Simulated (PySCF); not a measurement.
Input file:

```
{"job": {"kind": "nmr", "xc": "PBE0", "basis": {"default": "pcSseg-1", "Al": "pcSseg-2"}}, "charge": 0, "multiplicity": 1}
Al     1.206101    -0.019740     0.853958
C      0.962315    -0.060585     2.796787
H     -0.096168     0.043923     3.089107
H      1.520438     0.748498     3.298258
H      1.326002    -1.009160     3.228183
C      2.973500    -0.011128     0.010838
H      2.917551    -0.120680    -1.085326
H      3.613313    -0.827463     0.387361
H      3.512190     0.930431     0.214969
O      0.168816     1.347187     0.120918
C     -0.870703     1.247864    -0.607834
C     -1.488098     2.542143    -1.032630
C     -1.430379     0.025127    -1.008581
C     -0.888156    -1.217454    -0.643382
C     -1.527190    -2.489461    -1.103061
O      0.150549    -1.352840     0.079092
H     -2.380227     2.404440    -1.654971
H     -1.748857     3.124299    -0.135464
H     -0.738739     3.129930    -1.584860
H     -2.323276     0.040063    -1.631890
H     -2.415371    -2.320479    -1.723323
H     -1.799640    -3.089558    -0.221283
H     -0.786713    -3.075706    -1.668624
```

Launched as:

```sh
OMP_NUM_THREADS=2 python probes_run.py task.json out
```

Geometry: PBE0-D3(BJ)/def2-SVP.

Method: PySCF 2.14.0, PBE0/pcSseg-1 Al:pcSseg-2, SCF density, gas phase, non-relativistic.

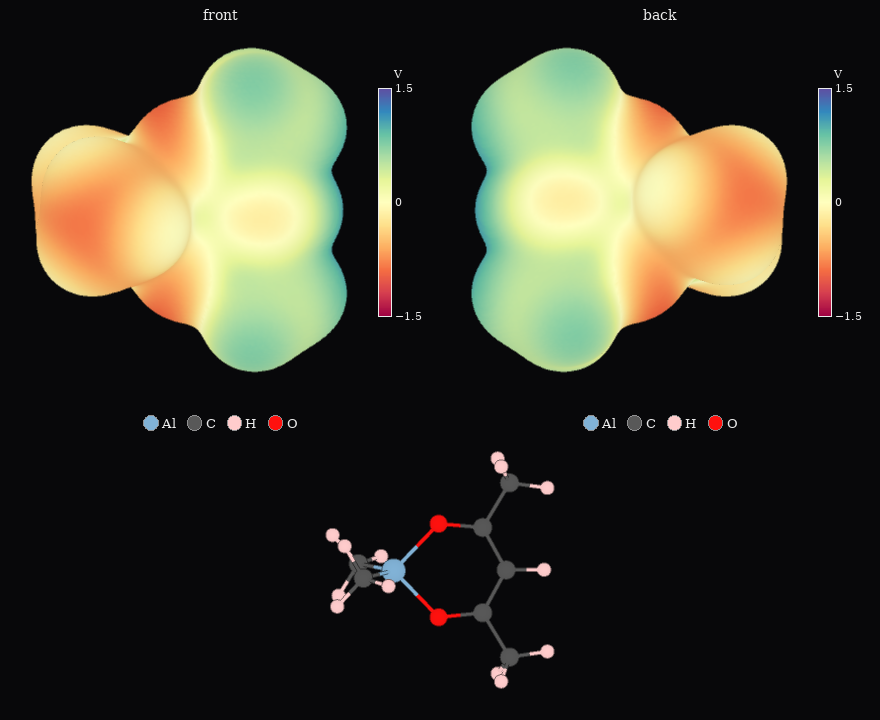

C7H13AlO2 (AlMe2(acac)). The molecular electrostatic potential painted on the density surface at 0.001 e/bohr³, seen from the front and from behind; red is negative and blue positive. The bare structure is drawn below in the same view.

Question: Describe the electrostatic potential map.

Answer: The most negative region (about −0.9 V) lies over O10 and O16, the most positive (about +1.0 V) over H17, H20 and H21.

Cost: the PBE0/pcSseg-1 Al:pcSseg-2 NMR shielding run behind this (23 atoms in its input) needed 42 s of wall time on 2 threads of Intel Xeon 6975P-C, with a peak memory of 2.2 GiB. The host was shared with other jobs.
